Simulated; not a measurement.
## How methods differ on GeH2Cl (SMILES [Cl][GeH2])

GeH2Cl: 4 atoms, total charge 0, spin state doublet. SMILES: `[Cl][GeH2]`. The shape was relaxed beforehand at B3LYP/def2-SVP.

```xyz
4

Cl   -1.5852    0.3107    1.0079
Ge    0.1061   -0.4636   -0.1434
H     0.0842    0.2631   -1.5204
H     1.3948   -0.1102    0.6560
```

Quantity: the adiabatic ionisation energy (to the singlet cation, shapes relaxed at B3LYP/def2-SVP, no zero-point term), in eV. The values are calculated.

```csv
level,kind,program,value (eV),less CCSD(T)/def2-TZVPP,CPU time (all runs)
UHF/def2-TZVPP,Hartree–Fock,unnamed code,7.57,-0.32,8.5 s
UPBE/def2-TZVPP,GGA,unnamed code,7.92,+0.03,5.5 s
U-r2SCAN/def2-TZVPP,meta-GGA,unnamed code,8.09,+0.20,15 s
UB3LYP/def2-TZVPP,global hybrid,unnamed code,8.04,+0.15,10 s
U-wB97M-V/def2-TZVPP,range-separated hybrid,unnamed code,7.91,+0.02,28 s
UCAM-B3LYP/def2-TZVPP,range-separated hybrid,unnamed code,8.05,+0.16,13 s
UB2PLYP/def2-TZVPP,double hybrid,unnamed code,7.90,+0.01,17 s
RPA@PBE/def2-TZVPP,RPA,unnamed code,8.14,+0.25,16 s
UCCSD(T)/def2-TZVPP,coupled cluster or CI,unnamed code,7.89,0.00,45 s
```

UCCSD(T)/def2-TZVPP is the highest level here, not the true value. All-electron rows without a relativistic Hamiltonian named are non-relativistic. The values span 7.57 to 8.14 eV. In the correlated wave-function rows the outer d shell of Ge is correlated, in sets not made for it. Times are those of the runs behind each value, whatever else they computed, on shared processors: orders of magnitude only.

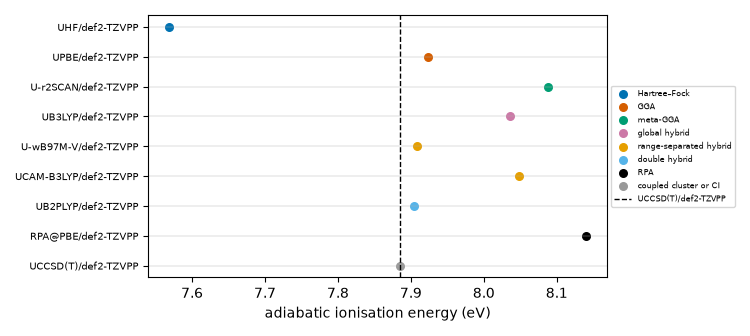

The values of the table, level by level.

Hardware used for the timed runs behind this: one thread of AMD EPYC 7R13 (Zen 3). The hosts were shared, and the program was a development build.
